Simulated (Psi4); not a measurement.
# CH2NSn (SMILES N#[C][SnH2]): a chain of runs, part 3 of 3

Psi4 1.11. Earlier steps stand in the parts before.

**6. The singlet anion: a structure relaxation at PBE0/def2-TZVPD (density fitting, core potential) (run 5)**

Input file input.in:

```
memory 1600 mb

molecule {
  -1 1
  N      0.835011    -1.537075     1.665328
  C      0.506708    -0.852340     0.796280
  Sn     0.009383     0.331337    -0.886263
  H     -1.648824     0.038010    -1.186107
  H      0.349851     1.945487    -0.434390
  units angstrom
  symmetry c1
}

set globals {
  geom_maxiter 50
}

energy_value, wavefunction = optimize("pbe0/def2-TZVPD", return_wfn=True)
```

Command:

```
$ psi4 -i input.in -o input.out -n 1
```

input.out:

```text
Psi4 1.11 release

gradient() will perform analytic gradient computation.

   => Loading Basis Set <=

    Name: DEF2-TZVPD
    Role: ORBITAL
    Keyword: BASIS

    !!!  WARNING: ECP capability is in beta. Please check occupations closely.  !!!

         ---------------------------------------------------------
                                   SCF
                              RKS Reference
                        1 Threads,   1525 MiB Core
         ---------------------------------------------------------

  ==> Geometry <==

    Molecular point group: c1
    Full point group: C1

    Geometry (in Angstrom), charge = -1, multiplicity = 1:

       Center              X                  Y                   Z               Mass
    ------------   -----------------  -----------------  -----------------  -----------------
         N            0.716102051880    -1.604511021556     2.172511083018    14.003074004430
         C            0.387799051880    -0.919776021556     1.303463083018    12.000000000000
         SN          -0.109525948120     0.263900978444    -0.379079916982   119.902201630000
         H           -1.767732948120    -0.029426021556    -0.678923916982     1.007825032230
         H            0.230942051880     1.878050978444     0.072793083018     1.007825032230

  Running in c1 symmetry.

  Rotational constants: A =      3.10833  B =      0.09813  C =      0.09654 [cm^-1]
  Rotational constants: A =  93185.26615  B =   2941.94805  C =   2894.11770 [MHz]
  Nuclear repulsion =   94.876032429882073

  Charge       = -1
  Multiplicity = 1
  Electrons    = 38
  Nalpha       = 19
  Nbeta        = 19

  ==> Algorithm <==

  SCF Algorithm Type is DF.
  DIIS enabled.
  MOM disabled.
  Fractional occupation disabled.
  Guess Type is SAD.
  Energy threshold   = 1.00e-08
  Density threshold  = 1.00e-08
  Integral threshold = 1.00e-12

  ==> Primary Basis <==

  Basis Set: DEF2-TZVPD
    Blend: DEF2-TZVPD
    Number of shells: 54
    Number of basis functions: 148
    Number of Cartesian functions: 170
    Spherical Harmonics?: true
    Max angular momentum: 3

  Core potential: DEF2-TZVPD
    Number of shells: 4
    Number of ECP primitives: 18
    Number of ECP core electrons: 28
    Max angular momentum: 3

  ==> DFT Potential <==

   => LibXC <=

    Version 7.1.2

   => Composite Functional: PBE0 <=

    PBE0 Hyb-GGA Exchange-Correlation Functional

    Deriv               =              1
    GGA                 =           TRUE
    Meta                =          FALSE

    Exchange Hybrid     =           TRUE
    MP2 Hybrid          =          FALSE

   => Exchange Functionals <=

    0.7500   Perdew, Burke & Ernzerhof

   => Exact (HF) Exchange <=

    0.2500               HF

   => Correlation Functionals <=

    1.0000   Perdew, Burke & Ernzerhof

   => LibXC Density Thresholds  <==

    XC_HYB_GGA_XC_PBEH:  1.00E-15

   => Molecular Quadrature <=

    Radial Scheme          =       TREUTLER
    Pruning Scheme         =           NONE
    Nuclear Scheme         =       TREUTLER

    Blocking Scheme        =         OCTREE
    BS radius alpha        =              1
    Pruning alpha          =              1
    Radial Points          =             75
    Spherical Points       =            302
    Total Points           =         109892
    Total Blocks           =            881
    Max Points             =            256
    Max Functions          =            146
    Weights Tolerance      =       1.00E-15

   => Loading Basis Set <=

    Name: (DEF2-TZVPD AUX)
    Role: JKFIT
    Keyword: DF_BASIS_SCF

  ==> Integral Setup <==

  DFHelper Memory: AOs need 0.072 GiB; user supplied 0.734 GiB.
  SCF_SUBTYPE=INCORE selected. In-core MEM_DF algorithm will be used.
  Using in-core AOs.

  ==> MemDFJK: Density-Fitted J/K Matrices <==

    J tasked:                   Yes
    K tasked:                   Yes
    wK tasked:                   No
    Memory [MiB]:               751
    Algorithm:                 Core
    Schwarz Cutoff:           1E-12
    Mask sparsity (%):       1.7440
    Fitting Condition:        1E-10

   => Auxiliary Basis Set <=

  Basis Set: (DEF2-TZVPD AUX)
    Blend: DEF2-UNIVERSAL-JKFIT
    Number of shells: 108
    Number of basis functions: 406
    Number of Cartesian functions: 531
    Spherical Harmonics?: true
    Max angular momentum: 5

  Cached 100.0% of DFT collocation blocks in 0.384 [GiB].

  Minimum eigenvalue in the overlap matrix is 9.2589654847E-05.
  Reciprocal condition number of the overlap matrix is 1.2338499595E-05.
    Using symmetric orthogonalization.

  ==> Pre-Iterations <==

  SCF Guess: Superposition of Atomic Densities via on-the-fly atomic UHF (no occupation information).

   -------------------------
    Irrep   Nso     Nmo
   -------------------------
     A        148     148
   -------------------------
    Total     148     148
   -------------------------

  ==> Iterations <==

                           Total Energy        Delta E     RMS |[F,P]|

[... 1 line left out ...]
   @DF-RKS iter   1:  -307.85361120537408   -1.21541e+00   6.14366e-03 ADIIS/DIIS
[... 3 lines left out ...]
   @DF-RKS iter   5:  -308.29929967951318   -9.67023e-03   1.89257e-04 ADIIS/DIIS
[... 3 lines left out ...]
   @DF-RKS iter   9:  -308.29965180660014   -6.38307e-08   4.80272e-07 DIIS
[... 3 lines left out ...]
  Energy and wave function converged.
[... 38 lines left out ...]
    One-Electron Energy =                -699.1688947342885285
[... 3 lines left out ...]
    VV10 Nonlocal Energy =                  0.0000000000000000
[... 17 lines left out ...]
 Dipole Z            :        -27.4490914           26.6120059           -0.8370855
[... 134 lines left out ...]
	   Step    Total Energy     Delta E     Max Force     RMS Force      Max Disp      RMS Disp   ~
[... 141 lines left out ...]
                           Total Energy        Delta E     RMS |[F,P]|
[... 4 lines left out ...]
   @DF-RKS iter   3:  -308.31950158385951   -2.08629e-04   6.86173e-05 DIIS
[... 3 lines left out ...]
   @DF-RKS iter   7:  -308.31954801459193   -5.50232e-08   4.29605e-07 DIIS
[... 3 lines left out ...]
  Energy and wave function converged.
[... 17 lines left out ...]
    One-Electron Energy =                -696.5022724438507566
[... 3 lines left out ...]
    VV10 Nonlocal Energy =                  0.0000000000000000
[... 17 lines left out ...]
 Dipole Z            :        -31.3277700           29.9663480           -1.3614220
[... 97 lines left out ...]
	   Step    Total Energy     Delta E     Max Force     RMS Force      Max Disp      RMS Disp
[... 110 lines left out ...]
   @DF-RKS iter   0:  -308.31103834492581   -3.08311e+02   7.72759e-04
[... 3 lines left out ...]
   @DF-RKS iter   4:  -308.32147378838488   -2.33987e-05   7.39268e-06 DIIS
[... 3 lines left out ...]
   @DF-RKS iter   8:  -308.32147447559805   -2.20666e-10   4.55545e-08 DIIS
[... 9 lines left out ...]
    Final Occupation by Irrep:
[... 11 lines left out ...]
    Two-Electron Energy =                 316.8298855637217457
[... 3 lines left out ...]
    Total Energy =                       -308.3214744756232335
[... 59 lines left out ...]
    Weights Tolerance      =       1.00E-15
[... 56 lines left out ...]
	  Convergence Criteria     1.00e-06 *    3.00e-04 *             o    1.20e-03 *             o
[... 103 lines left out ...]
   @DF-RKS iter   1:  -308.32150813982201    3.93236e-04   1.04604e-05 DIIS
[... 3 lines left out ...]
   @DF-RKS iter   5:  -308.32150959960336   -1.02988e-08   1.81753e-07 DIIS
[... 3 lines left out ...]
  Energy and wave function converged.
[... 17 lines left out ...]
    One-Electron Energy =                -693.1449390778462885
[... 3 lines left out ...]
    VV10 Nonlocal Energy =                  0.0000000000000000
[... 17 lines left out ...]
 Dipole Z            :        -32.7442306           31.1624506           -1.5817800
[... 97 lines left out ...]
	   Step    Total Energy     Delta E     Max Force     RMS Force      Max Disp      RMS Disp
[... 93 lines left out ...]
   @DF-RKS iter   0:  -308.32153883775618   -3.08322e+02   1.68176e-05
[... 3 lines left out ...]
   @DF-RKS iter   4:  -308.32151090746720   -7.20735e-09   1.79806e-07 DIIS
[... 3 lines left out ...]
  Energy and wave function converged.
[... 17 lines left out ...]
    One-Electron Energy =                -693.1539364185382510
[... 3 lines left out ...]
    VV10 Nonlocal Energy =                  0.0000000000000000
[... 17 lines left out ...]
 Dipole Z            :        -32.7569459           31.1729299           -1.5840161
[... 97 lines left out ...]
	   Step    Total Energy     Delta E     Max Force     RMS Force      Max Disp      RMS Disp
[... 93 lines left out ...]
   @DF-RKS iter   0:  -308.32152333628989   -3.08322e+02   2.39493e-05
[... 3 lines left out ...]
   @DF-RKS iter   4:  -308.32151296558209   -6.48032e-09   2.32053e-07 DIIS
[... 3 lines left out ...]
  Energy and wave function converged.
[... 17 lines left out ...]
    One-Electron Energy =                -693.1677172608325463
[... 3 lines left out ...]
    VV10 Nonlocal Energy =                  0.0000000000000000
[... 17 lines left out ...]
 Dipole Z            :        -32.7538801           31.1699869           -1.5838933
[... 97 lines left out ...]
	   Step    Total Energy     Delta E     Max Force     RMS Force      Max Disp      RMS Disp
[... 93 lines left out ...]
   @DF-RKS iter   0:  -308.32152677731699   -3.08322e+02   5.18081e-05
[... 3 lines left out ...]
   @DF-RKS iter   4:  -308.32151172897665   -3.10689e-09   2.65258e-07 DIIS
[... 3 lines left out ...]
  Energy and wave function converged.
[... 27 lines left out ...]
    Final Occupation by Irrep:
              A
    DOCC [    19 ]
    NA   [    19 ]
    NB   [    19 ]

  @DF-RKS Final Energy:  -308.32151172975830

   => Energetics <=

    Nuclear Repulsion Energy =             91.7542395933263464
    One-Electron Energy =                -693.1775355612620615
    Two-Electron Energy =                 316.7994582038579097
    DFT Exchange-Correlation Energy =     -23.6976739656805115
    Empirical Dispersion Energy =           0.0000000000000000
    VV10 Nonlocal Energy =                  0.0000000000000000
    Total Energy =                       -308.3215117297582992

Computation Completed

Properties will be evaluated at   0.000000,   0.000000,   0.000000 [a0]

Properties computed using the SCF density matrix

 Multipole Moments:

 ------------------------------------------------------------------------------------
     Multipole            Electronic (a.u.)      Nuclear  (a.u.)        Total (a.u.)
 ------------------------------------------------------------------------------------

 L = 1.  Multiply by 2.5417464519 to convert [e a0] to [Debye]
 Dipole X            :         -3.2798146            3.2462350           -0.0335796
 Dipole Y            :         16.3221060          -15.6641895            0.6579165
 Dipole Z            :        -32.7461850           31.1627195           -1.5834654
 Magnitude           :                                                    1.7150348

 ------------------------------------------------------------------------------------

	total time  =          3 seconds =       0.05 minutes

         ------------------------------------------------------------
                                   SCF GRAD
         ------------------------------------------------------------

  ==> Geometry <==

    Molecular point group: c1
    Full point group: C1

    Geometry (in Angstrom), charge = -1, multiplicity = 1:

       Center              X                  Y                   Z               Mass
    ------------   -----------------  -----------------  -----------------  -----------------
         N            0.518679220998    -1.494660517551     2.418137151590    14.003074004430
         C            0.251928313387    -0.851191142005     1.491316075036    12.000000000000
         SN          -0.069937093417     0.243594735914    -0.432819366983   119.902201630000
         H           -1.842750938112     0.101907372764    -0.269343419061     1.007825032230
         H           -0.043123831597     1.819646805081     0.407113982334     1.007825032230

  Nuclear repulsion =   91.754239593326346

   => Molecular Quadrature <=

    Radial Scheme          =       TREUTLER
    Pruning Scheme         =           NONE
    Nuclear Scheme         =       TREUTLER

    Blocking Scheme        =         OCTREE
    BS radius alpha        =              1
    Pruning alpha          =              1
    Radial Points          =             75
    Spherical Points       =            302
    Total Points           =         109854
    Total Blocks           =            885
    Max Points             =            256
    Max Functions          =            146
    Weights Tolerance      =       1.00E-15

  -Total Gradient:
     Atom            X                  Y                   Z
    ------   -----------------  -----------------  -----------------
       1       -0.000002166255     0.000007628671     0.000021273597
       2       -0.000014763294     0.000019777037    -0.000064932484
       3       -0.000000370952    -0.000017982565    -0.000007718337
       4        0.000011982079    -0.000003367038     0.000003459786
       5        0.000003234484     0.000010569034     0.000011523921

	total time  =          2 seconds =       0.03 minutes

    			-----------------------------------------

    			 OPTKING 3.0: for geometry optimizations

    			        with contributions from

    			-----------------------------------------

	                            ===> Fragment 1 <==

	 Z (Atomic Numbers)          Masses                          Geom
	       7.000000            14.003074          0.98016167 -2.82449903  4.56961695
	       6.000000            12.000000          0.47607552 -1.60851814  2.81817895
	      50.000000            119.902202        -0.13216195  0.46032734 -0.81791007
	       1.000000             1.007825         -3.48229459  0.19257702 -0.50898530
	       1.000000             1.007825         -0.08149223  3.43863411  0.76933393

	 - Coordinate -           - BOHR/RAD -       - ANG/DEG -
	 R(1,2)           =         2.190947           1.159399
	 R(2,3)           =         4.227436           2.237063
	 R(3,4)           =         3.374983           1.785964
[... 5 lines of this table left out ...]
	 B(4,3,5)         =         1.612670          92.399159

	        --- Internal Coordinate Step in ANG or DEG, aJ/ANG or AJ/DEG ---
	-------------------------------------------------------------------------------
	           Coordinate      Previous         Force          Change          New
	           ----------      --------        ------          ------        ------
	               R(1,2)       1.15940       -0.00016       -0.00000       1.15939
	               R(2,3)       2.23706        0.00032        0.00013       2.23719
	               R(3,4)       1.78596        0.00008        0.00006       1.78602
[... 5 lines of this table left out ...]
	             B(4,3,5)      92.39916       -0.00000       -0.00165      92.39751
	-------------------------------------------------------------------------------

	                                 ==> Convergence Check <==

	Measures of convergence in internal coordinates in au.

	Criteria marked as inactive (o), active & met (*), and active & unmet ( ).

	----------------------------------------------------------------------------------------------
	   Step    Total Energy     Delta E     Max Force     RMS Force      Max Disp      RMS Disp
	----------------------------------------------------------------------------------------------
	  Convergence Criteria     1.00e-06 *    3.00e-04 *             o    1.20e-03 *             o
	----------------------------------------------------------------------------------------------
	     7    -308.32151173    1.24e-06      4.94e-05 *    3.12e-05 o    8.46e-04 *    3.39e-04 o  ~
	----------------------------------------------------------------------------------------------

Next Geometry in Ang
	Fragment 1 (Ang)

	    N   0.5190789116  -1.4951258925   2.4181237429
	    C   0.2518010962  -0.8511715795   1.4917965171
	   Sn  -0.0699338209   0.2435464814  -0.4325505698
	    H  -1.8428909561   0.1021849843  -0.2696923973
	    H  -0.0432595595   1.8198632605   0.4067271300

    Final optimized geometry and variables:
    Molecular point group: c1
    Full point group: C1

    Geometry (in Angstrom), charge = -1, multiplicity = 1:

    N            0.518679220998    -1.494660517551     2.418137151590
    C            0.251928313387    -0.851191142005     1.491316075036
    SN          -0.069937093417     0.243594735914    -0.432819366983
    H           -1.842750938112     0.101907372764    -0.269343419061
    H           -0.043123831597     1.819646805081     0.407113982334

    Psi4 run time: 0:00:43.80

[set-up sections that repeat, and orbital energies of the middle runs, are left out above]
```

On the terminal:

```text
Optimizer: Optimization complete!
```

Wall time 45 s (1 thread of Intel Xeon 6975P-C (Granite Rapids), shared host); peak memory 0.8 GiB.

Step by step:

| step | energy from the first frame kept (eV) | largest force (eV/Å) |
| --- | --- | --- |
| 0 | 0.0000 | 2.7514 |
| 1 | -0.5414 | 1.0073 |
| 2 | -0.5938 | 0.0613 |
| 3 | -0.5948 | 0.0175 |
| 4 | -0.5948 | 0.0111 |
| 5 | -0.5949 | 0.0071 |
| 6 | -0.5948 | 0.0036 |

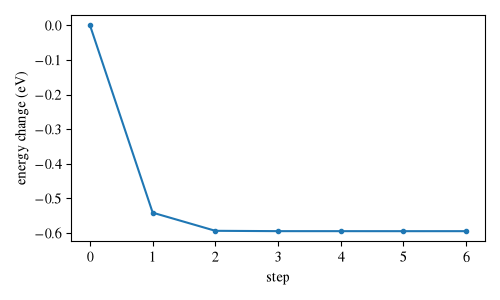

Energy along the run.

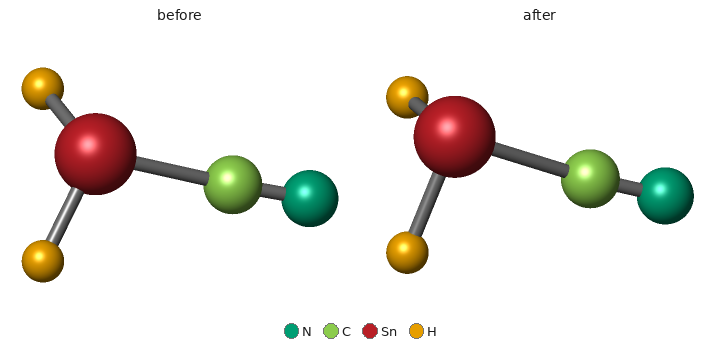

Before and after, at one scale.

After the run. Bond lengths: N1–C2 1.159 Å, C2–Sn3 2.237 Å, Sn3–H4 1.786 Å, Sn3–H5 1.786 Å. Angles: N1–C2–Sn3 172.9°, C2–Sn3–H4 91.4°, C2–Sn3–H5 91.4°, H4–Sn3–H5 92.4°.

**7. What came out**

What follows sums up all 3 parts.

| quantity | value |
| --- | --- |
| run 1, UPBE0/def2-TZVPD: total energy at the end | -308.22066 Eh |
| run 1, UPBE0/def2-TZVPD: dipole moment | 4.32 D |
| run 1, UPBE0/def2-TZVPD: HOMO energy (highest over α and β) | -7.06 eV |
| run 1, UPBE0/def2-TZVPD: LUMO energy (lowest over α and β) | -4.00 eV |
| run 1, UPBE0/def2-TZVPD: ⟨S²⟩ | 0.753 |
| singlet cation, run 2: total energy | -307.88258 Eh |
| singlet cation, run 2: HOMO energy | -15.11 eV |
| singlet cation, run 2: LUMO energy | -11.26 eV |
| singlet cation, run 2: HOMO–LUMO gap | 3.85 eV |
| singlet anion, run 4: total energy | -308.29965 Eh |
| singlet anion, run 4: HOMO energy | -0.31 eV |
| singlet anion, run 4: LUMO energy | 3.52 eV |
| singlet anion, run 4: HOMO–LUMO gap (to an unbound level, set by the basis) | 3.83 eV |
| singlet anion, run 5: total energy at the end | -308.32151 Eh |
| singlet anion, run 5: HOMO energy | -1.36 eV |
| singlet anion, run 5: LUMO energy | 3.49 eV |
| singlet anion, run 5: HOMO–LUMO gap (to an unbound level, set by the basis) | 4.85 eV |
| singlet cation, run 3 | no result (not converged) |
| adiabatic electron affinity (to the singlet anion, no zero-point term) | 2.744 eV |

**Reading.** The adiabatic electron affinity (to the singlet anion, no zero-point term) is 2.74 eV (63 kcal/mol). The optimisation (run 1, UPBE0/def2-TZVPD) took 2 steps and changed the energy by +0.000 eV. The optimisation (singlet anion, run 5) took 7 steps and changed the energy by -0.595 eV. 1 of the 5 runs did not end normally.
